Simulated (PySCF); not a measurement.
# NMR shielding calculation of C3H3NOS

The run: NMR shielding calculation of C3H3NOS, SMILES Sc1ccno1. Method and program: GIAO PBE0/pcSseg-1 NMR shielding, non-relativistic, gas phase (PySCF 2.14.0).

The geometry comes from this level: GFN2-xTB. Figures and captions count atoms from 1; the log counts them from 0 in places.

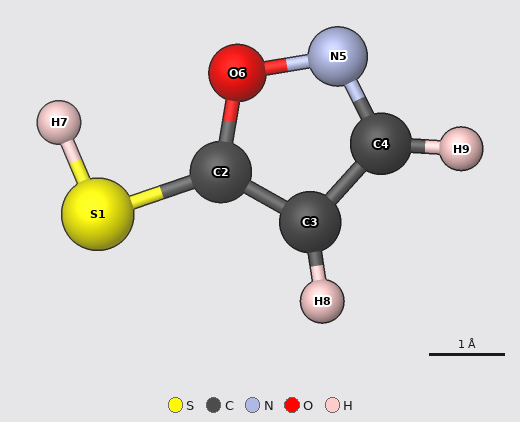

**Figure 1.** The structure (ball-and-stick view, seen on its broad side; atoms are numbered from 1 in the order of the input). Bond lengths as drawn: C–C 1.37 to 1.41 Å, C–H 1.07 Å, C–N 1.30 Å, C–O 1.34 Å, C–S 1.74 Å, H–S 1.33 Å and N–O 1.36 Å.

### Input
```
{"job": {"kind": "nmr", "xc": "PBE0", "basis": "pcSseg-1", "pop": true}, "charge": 0, "multiplicity": 1}
S      2.348415     0.431447    -0.279127
C      0.662778     0.083023    -0.036574
C     -0.464404     0.536530    -0.670368
C     -1.499514    -0.135482     0.012836
N     -1.027125    -0.906283     0.951420
O      0.323937    -0.779124     0.932326
H      2.754532    -0.375126     0.699578
H     -0.529498     1.228674    -1.481407
H     -2.555560    -0.077667    -0.153864
```

The first line tells a small driver script what to run in PySCF; the rest is the geometry in Å.

Machine: 1 CPU thread, shared host.

Launched with:
```bash
OMP_NUM_THREADS=1 python <driver script> task.json out
```

### The program's output
```
coarse grid: 8896 points
cycle   1  E = -643.6826617769  dE =  1.226e+00  |g| = 4.131e-01  |ddm| = 3.066e+00
cycle   2  E = -643.6612947348  dE =  2.137e-02  |g| = 5.355e-01  |ddm| = 6.673e-01
cycle   3  E = -643.7177540859  dE = -5.646e-02  |g| = 9.835e-02  |ddm| = 3.994e-01
cycle   4  E = -643.7193875675  dE = -1.633e-03  |g| = 4.850e-02  |ddm| = 1.041e-01
cycle   5  E = -643.7199147483  dE = -5.272e-04  |g| = 1.060e-02  |ddm| = 4.579e-02
cycle   6  E = -643.7199378772  dE = -2.313e-05  |g| = 3.760e-03  |ddm| = 1.145e-02
cycle   7  E = -643.7199408016  dE = -2.924e-06  |g| = 1.223e-03  |ddm| = 3.948e-03
final grid: 83688 points
cycle   8  E = -643.7664762146  dE = -1.456e-05  |g| = 9.761e-03  |ddm| = 2.369e-02
cycle   9  E = -643.7664507524  dE =  2.546e-05  |g| = 1.527e-02  |ddm| = 1.666e-02
cycle  10  E = -643.7664940891  dE = -4.334e-05  |g| = 1.873e-03  |ddm| = 1.002e-02
cycle  11  E = -643.7664948189  dE = -7.298e-07  |g| = 2.695e-04  |ddm| = 1.714e-03
cycle  12  E = -643.7664948319  dE = -1.298e-08  |g| = 1.418e-04  |ddm| = 3.242e-04
cycle  13  E = -643.7664948364  dE = -4.527e-09  |g| = 3.373e-05  |ddm| = 1.325e-04
cycle  14  E = -643.7664948367  dE = -2.467e-10  |g| = 1.715e-05  |ddm| = 4.683e-05
```

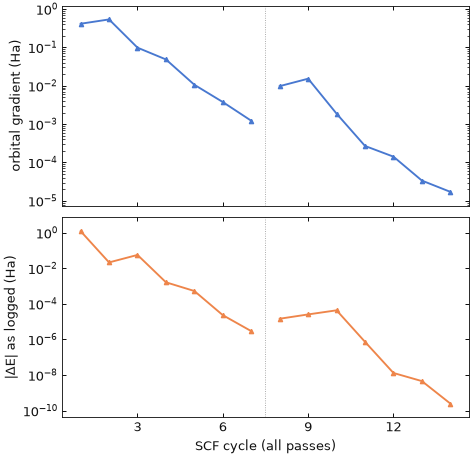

**Figure 2.** Convergence of the self-consistent field: orbital gradient and size of the energy change against the SCF cycle. The dotted line marks the change from a coarse to the final integration grid. The first 7 cycles use a coarse grid, the final grid takes over at cycle 8, and the field converges after 14 cycles in all.

```
converged SCF energy = -643.7664948367

GIAO shielding tensors (ppm)
atom      isotropic    diamagn.    paramagn.     s11        s22        s33       span
  0 S      546.183    1054.240    -508.057    299.768    533.366    805.416    505.647
  1 C       16.286     259.621    -243.335    -63.822     15.831     96.849    160.671
  2 C       81.674     254.344    -172.670      4.137     87.242    153.642    149.504
  3 C       32.099     251.061    -218.961    -73.829     42.109    128.018    201.847
  4 N     -155.917     318.294    -474.211   -381.534   -135.103     48.885    430.419
  5 O      -66.581     399.098    -465.678   -175.650   -125.743    101.651    277.301
  6 H       27.017      28.241      -1.224     20.174     26.016     34.861     14.687
  7 H       25.574      31.595      -6.021     23.057     25.124     28.542      5.485
  8 H       23.532      29.587      -6.055     22.429     22.875     25.291      2.861
```

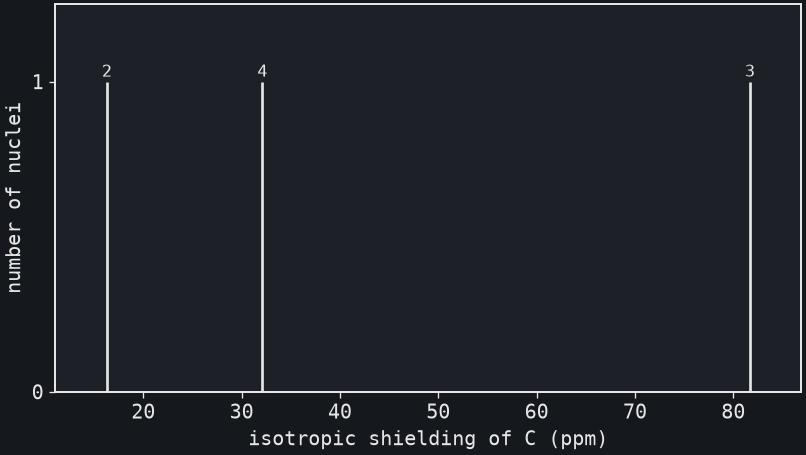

**Figure 3.** Isotropic shieldings of the carbon nuclei in this fixed geometry, labelled by atom number; shielding grows to the right, so chemical shift grows to the left. The least shielded is C2 (16.3 ppm), the most shielded C3 (81.7 ppm).

### Results in brief

```tsv
quantity	value
outcome	converged
total energy	−643.766495 hartree
HOMO	−6.93 eV
LUMO	−0.48 eV
dipole moment	1.97 D
isotropic shielding, S	546.2 ppm
isotropic shielding, C	16.3 to 81.7 ppm
isotropic shielding, N	−155.9 ppm
isotropic shielding, O	−66.6 ppm
isotropic shielding, H	23.5 to 27.0 ppm
wall time	15 s
peak memory	0.58 GiB
```

### Remarks

Settings chosen away from the usual ones: PBE0/pcSseg-1.

Hardware: one thread of Arm Neoverse N1. The machine was shared with other jobs.
